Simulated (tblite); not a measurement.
# Dissociation calculation, with input and output: C3H12AsGa

- system: C3H12AsGa (Ga(AsMe3)H3)
- method: GFN2-xTB, U-SCC (tblite 0.8.0)

The geometry comes from this level: GFN1-xTB.

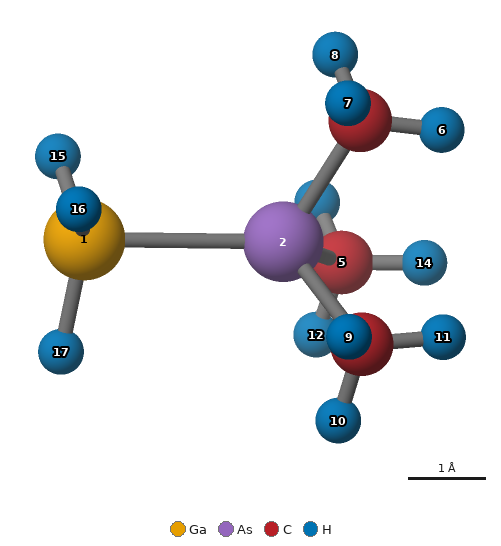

**Figure 1.** The structure (ball-and-stick view, seen on its broad side; atoms are numbered from 1 in the order of the input). Sticks mark near contacts.

Input (job.py)
```python
"""GFN2-xTB bond snapping energies"""
import json
import numpy as np
from tblite.interface import Calculator
from tblite.interface import symbols_to_numbers

symbols = list(map(str, np.loadtxt("input.xyz", skiprows=2, usecols=0, dtype=str, ndmin=1)))
numbers = np.array(symbols_to_numbers(symbols))
positions = np.loadtxt("input.xyz", skiprows=2, usecols=(1, 2, 3), ndmin=2) / 0.529177210903

def run(atoms, charge, uhf):
    calculator = Calculator("GFN2-xTB", numbers[atoms], positions[atoms], charge=charge, uhf=uhf)
    calculator.set("verbosity", 0)
    calculator.add("spin-polarization", 1.0)
    return calculator.singlepoint()

sp = run(list(range(len(numbers))), 0, 0)
a, b = [0, 1, 2, 3, 4, 5, 6, 7, 8, 9, 11, 12, 13, 14, 15, 16], [10]  # atoms on either side of the bond
channels = [[0, 1, 0, 1], [1, 0, -1, 0]]  # charge and unpaired electrons of a, then of b
print(f"whole molecule: E = {sp.get('energy'):.8f} Eh")
print("fragment a:", " ".join(symbols[i] for i in a), "  fragment b:", " ".join(symbols[i] for i in b))
de = []
for qa, na, qb, nb in channels:
    ea, eb = run(a, qa, na).get("energy"), run(b, qb, nb).get("energy")
    de.append(float(ea + eb - sp.get("energy")))
    print(f"a({qa:+d}, {na}) + b({qb:+d}, {nb}): E(a) = {ea:.6f}, E(b) = {eb:.6f} Eh, snapping energy {de[-1] * 27.211386:.3f} eV")
out = {k: np.asarray(sp.get(k)).tolist() for k in ("energy", "gradient", "charges", "dipole", "orbital-energies", "orbital-occupations")}
out.update(symbols=symbols, positions=(positions * 0.529177210903).tolist(), snap=de)
json.dump(out, open("results.json", "w"))
```

File input.xyz
```
17
Ga(AsMe3)H3
Ga     0.019940     0.025010    -2.726050
As     0.004050    -0.005860    -0.097410
C      0.697680     1.559340     0.855010
C     -1.716100    -0.182550     0.823270
C      0.999160    -1.401720     0.852170
H      0.640460     1.437220     1.935110
H      0.134090     2.450390     0.584670
H      1.738200     1.737240     0.589290
H     -2.383590     0.630870     0.544660
H     -2.203930    -1.115450     0.546110
H     -1.600190    -0.169660     1.905430
H      0.643300    -2.388940     0.563440
H      2.057790    -1.349910     0.604830
H      0.900020    -1.309510     1.931620
H      1.556050     0.023240    -2.960750
H     -0.740320     1.359290    -2.957020
H     -0.746600    -1.298990    -2.994360
```

Hardware: 1 thread of Intel Xeon @ 2.50GHz (Skylake/Cascade Lake), 189 GiB of memory available, shared host.

Launched with:
```bash
python job.py
```

Log
```
whole molecule: E = -16.07016543 Eh
fragment a: Ga As C C C H H H H H H H H H H H   fragment b: H
a(+0, 1) + b(+0, 1): E(a) = -15.480023, E(b) = -0.429295 Eh, snapping energy 4.377 eV
a(+1, 0) + b(-1, 0): E(a) = -15.004973, E(b) = -0.610747 Eh, snapping energy 12.366 eV
```

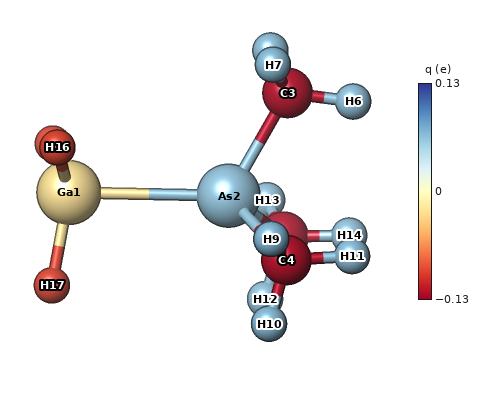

**Figure 2.** Mulliken charges, as the colour of each atom (ball-and-stick view, seen at a tilt; atoms are numbered from 1 in the order of the input). By element: Ga −0.02, As +0.06, C −0.12 and H −0.10 to +0.07 e.

Key numbers

| quantity | value |
| --- | --- |
| outcome | converged |
| total energy | −16.070165 hartree |
| basis functions | 42 |
| largest force | 0.196 eV/Å |
| HOMO | −10.95 eV |
| LUMO | −4.38 eV |
| dipole moment | 6.31 D |
| wall time | 0.57 s |
| peak memory | 0.069 GiB |
